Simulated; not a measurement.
# Amorphous 71Al₂O₃–29TiO₂ (mol %): pair distribution functions

Amorphous 71Al₂O₃–29TiO₂ (mol %) at 3.26 g/cm³. 137 atoms were held at 4000 K as a melt, then quenched to 300 K at 300 K/ps, with the pair potential of Pedone and co-workers (2006); the structure is a snapshot at 300 K. g(r) compares the number of pairs at each distance with that of a uniform spread of atoms; distances are smeared by 0.05 Å.

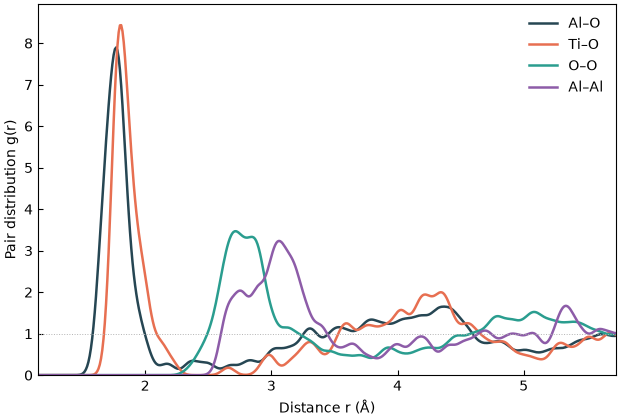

g(r) of Al–O peaks at 1.8 Å. Counted to 2.3 Å, an Al atom has 4.3 O neighbours on average, and 0.1 Å more makes that 4.4. The Ti–O bonds average 1.88 Å, with a spread of 0.11 Å. Any cutoff between 2.22 and 2.66 Å counts the same neighbours: 4.78 for each Ti atom on average. The curves end at 5.7 Å, half the width of the periodic box.

Values given without a source come from calculations.

Cost of the run (SCF, LDA, Ti9Al44O84, 137 atoms, k-mesh 1×1×1, cutoff 420 eV): 18 s of wall time on 4 threads of Arm Neoverse V2, shared host.
